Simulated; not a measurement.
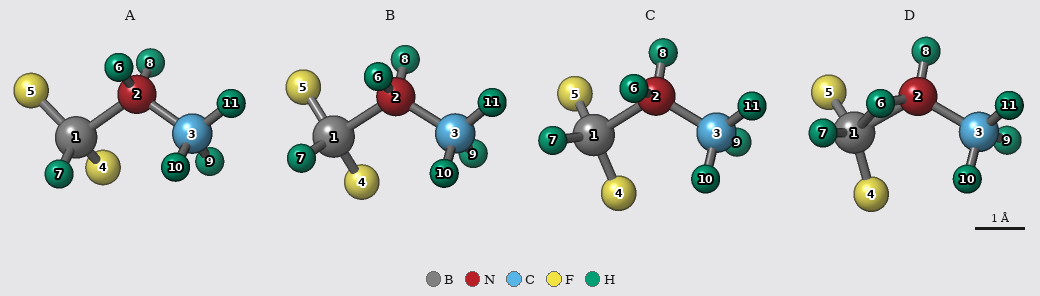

4 geometries from one relaxation of CH6BF2N (started from a transition state, displaced along its imaginary mode), in shuffled order. Style: ball-and-stick. Shown at a tilt.

These are results of RKS PBE0-D4/def2-TZVP, not measurements. Set-up: force threshold 0.005 eV/Å; at most 200 steps.

Put them in the order of the run, from the start to the converged end.

Answer. D, C, B, A. They are steps 0, 3, 6, 15, at +27.9 kcal/mol, +4.30 kcal/mol, +1.17 kcal/mol relative to the last. The largest moves after the best rigid fit, 0.94 Å, are those of F4 and H7. Largest moves by element: F 0.94 Å, H 0.93 Å, C 0.21 Å, B 0.11 Å, N 0.08 Å. Near-neighbour distances that change, for instance: B1–H6 1.523 → 2.189 Å, B1–H7 1.235 → 1.216 Å, B1–F5 1.367 → 1.382 Å, N2–H6 1.003 → 1.016 Å. Bond angles that change, for instance: B1–N2–H6 64.8° → 107.4°, H6–N2–H8 119.7° → 106.9°, N2–B1–H7 94.2° → 106.1°. Among other motions, groups turn about B1–N2 by about 60°. The energy falls by 27.9 kcal/mol in 14 accepted moves (15 points after the start). The largest force component goes from 3 to 0.0021 eV/Å. The line search rejected the trial step at point 14 of the run, counted from 0. Cost: 40 s on 4 threads of Arm Neoverse V1, with other jobs on the host.
